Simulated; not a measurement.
Atomic calculation for Fe

Atomic iron (Fe) in the configuration [Ar] 3d5 4s2 4p1. Computed at this level: scalar-relativistic Kohn-Sham, r2SCAN, spin-unpolarised, spherical densities, finite nucleus (the in-house radial solver).

### The input
```
Z 26
configuration [Ar] 3d5 4s2 4p1
relativity scalar-relativistic
functional r2scan,r2scan
spin unpolarised
nucleus finite rms 3.7377 fm
c 137.035999084
```

Energies in input and log are in hartree, lengths in bohr (the nuclear radius in fm).

Hardware: 1 CPU thread, shared host.

### Log
```
1s      1   2.0000        -258.40246661
2s      1   2.0000         -30.78947035
2p      1   6.0000         -26.22534584
3s      1   2.0000          -3.86197834
3p      1   6.0000          -2.55531961
3d      1   5.0000          -0.52288144
4s      1   2.0000          -0.28431893
4p      1   1.0000          -0.09568200
Etot -1272.2998481449383
Ekin 1287.5667459311826
Encl -3035.6028484662147
Eh 531.1179106464174
Exc -55.38165625632362
err 1.4738457272638374e-06
it 12
```

### Slater integrals of the outer shells (hartree)

```csv
integral,value
"F0(4p,4p)",0.2503
"F2(4p,4p)",0.1282
"F0(4p,4s)",0.2812
"G1(4p,4s)",0.1773
"F0(4p,3d)",0.3291
"F2(4p,3d)",0.0634
"G1(4p,3d)",0.0260
"G3(4p,3d)",0.0211
"F0(4p,3p)",0.3333
"F2(4p,3p)",0.0499
"G0(4p,3p)",0.0112
"G2(4p,3p)",0.0127
"F0(4s,4s)",0.3280
"F0(4s,3d)",0.4174
"G2(4s,3d)",0.0465
"F0(4s,3p)",0.4254
"G1(4s,3p)",0.0235
"F0(3d,3d)",0.8985
"F2(3d,3d)",0.4147
"F4(3d,3d)",0.2579
```

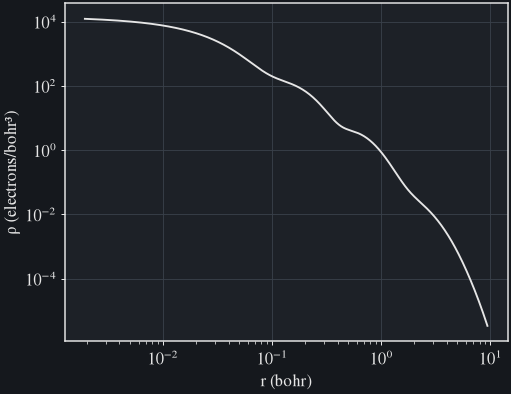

*The electron density ρ(r) on a logarithmic scale.*

The density falls from 12000 electrons/bohr³ at the inner end (r = 0.0019 bohr) to 0.001 at r = 4.72 bohr, a common measure of the size of an atom or ion. The highest occupied orbital, 4p (⟨r⟩ = 3.63 bohr, −2.60 eV), is also the most diffuse and sets the fall-off far out: over the last part drawn ln ρ falls by 1.1 per bohr, against 2√(−2ε) = 0.87 for the pure exponential. The steps in the slope mark the shells; the radial density has its minima at 0.089 and 0.44 bohr.

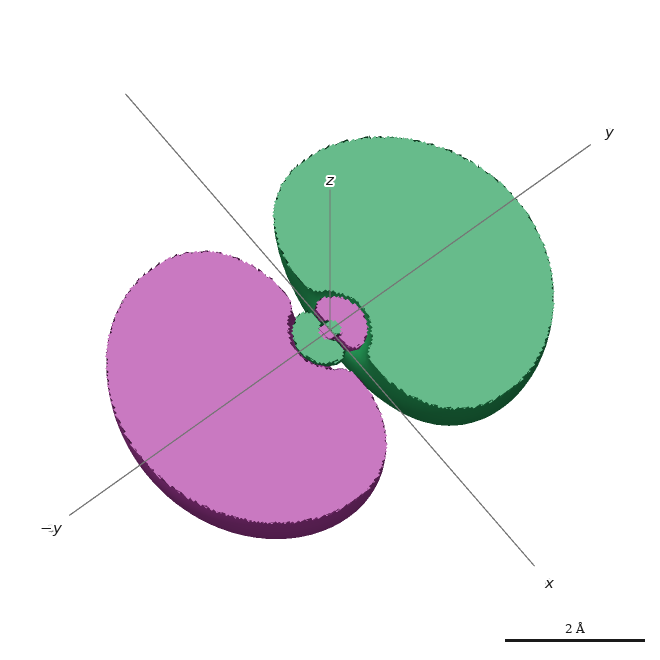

*The 4p(y) orbital. The surface of constant |ψ| that holds about 90 % of the electron is drawn, green where ψ is positive and pink where it is negative, with the half in front of the xy plane cut away and the cut face painted. The radial function comes from the spherical calculation and is multiplied by a real spherical harmonic; the overall sign is chosen so that the largest lobe of P(r) is positive; at the scalar-relativistic level it is the large component.*

It has the nodal plane xz and 2 radial nodes, at r = 0.290 and 1.08 bohr. The outermost maximum of P² lies at 2.85 bohr, ⟨r⟩ = 3.63 bohr, 90 % of the charge lies within 5.64 bohr, and the eigenvalue is −2.60 eV, with 1 electron in the shell.

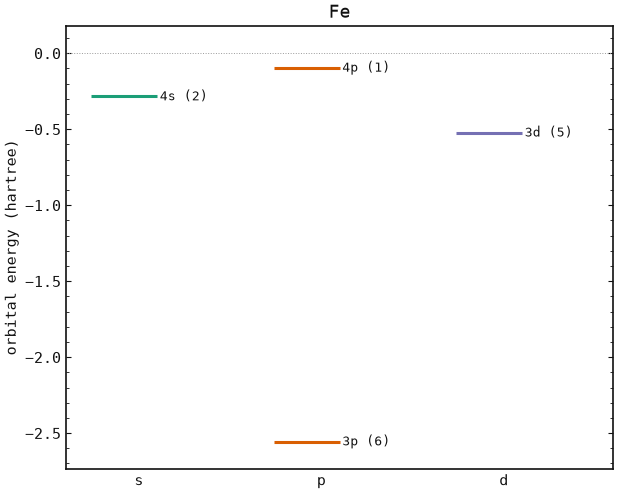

*The outer levels are drawn (occupations in brackets).*

The highest occupied level is 4p at −0.0957 hartree. From the top down the occupied levels run 4p (−0.0957 hartree), 4s (−0.284 hartree), 3d (−0.523 hartree), 3p (−2.56 hartree). The open 3d shell lies under a filled one.

### Key numbers

- outcome: converged
- total energy: −1272.2998 hartree
- kinetic energy: 1287.5667 hartree
- electron–nucleus energy: −3035.6028 hartree
- Hartree energy: 531.117911 hartree
- exchange–correlation energy: −55.381656 hartree
- radius at density 0.001 e/bohr³: 4.72 bohr
- SCF iterations: 12

Cost: the run behind this took 0.1 s on one thread (processor not recorded).
